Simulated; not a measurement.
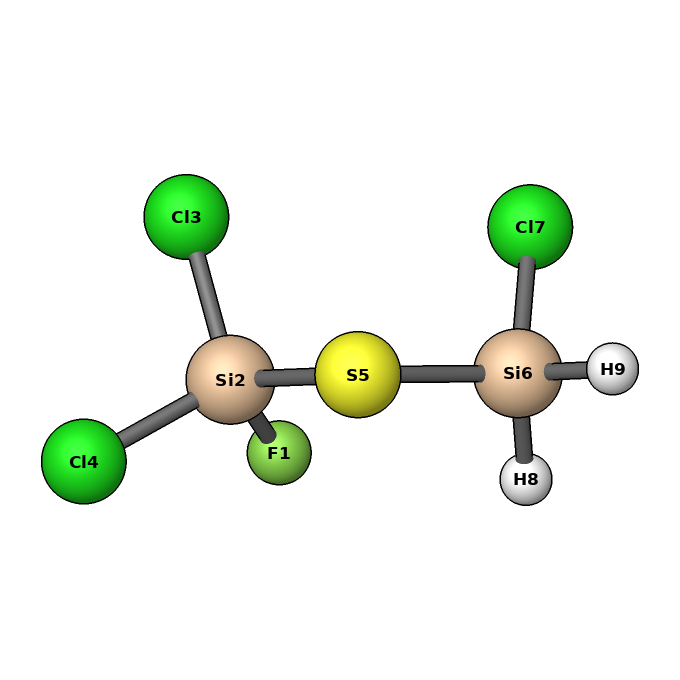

The questions are on Mulliken charges. Computed geometry: PBE0-D4/def2-TZVP optimisation. No frequency run is at hand to confirm it as a minimum. Properties computed with RKS r2SCAN-D4/def2-TZVPP.

Which atom carries the highest charge (most positive or least negative)?

Answer. Si2 (0.76 e).

And the lowest?

Answer. S5 (−0.29 e).

List the Mulliken charges.

```tsv
atom	value (e)
F1	−0.28
Si2	0.76
Cl3	−0.18
Cl4	−0.18
S5	−0.29
Si6	0.48
Cl7	−0.22
H8	−0.04
H9	−0.05
```

Mulliken values depend strongly on the basis set and can even reverse the polarity of a bond.

Time and hardware: the r2SCAN-D4/def2-TZVPP single point behind this needed 9.5 s of wall time on one NVIDIA H100 GPU, with 2 threads of AMD EPYC 7R13. Shared host and GPU; development build.
